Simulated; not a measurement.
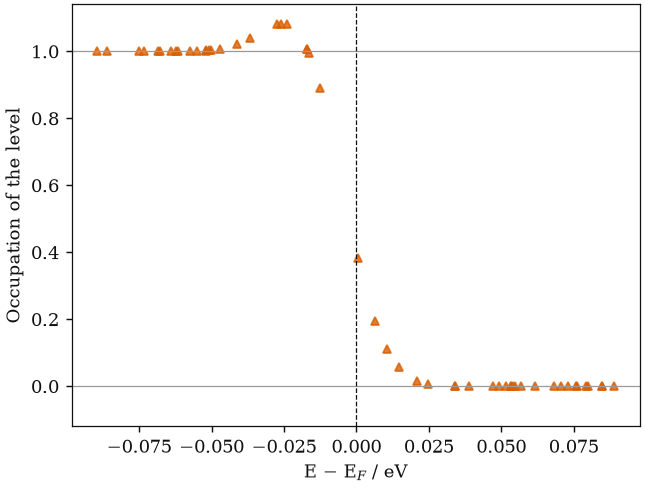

Occupations of the one-electron levels of the k mesh against their energy, from a run on Y2Ho, space group P1 (No. 1), 3 atoms in the cell, with the program.

### Which smearing scheme was used (Fermi-Dirac, Gaussian, Methfessel-Paxton or cold), and about what width?

cold (Marzari-Vanderbilt) smearing with a width of 0.018 eV. The occupations overshoot 1 below the Fermi level (up to 1.08) but never turn negative, and they are not symmetric about it.

The run behind this (3 atoms in its input) took 4.3 min on one thread of Intel Xeon 6975P-C (Granite Rapids), with a peak memory of 1 GiB. The host was shared with other jobs. The program was a development build.
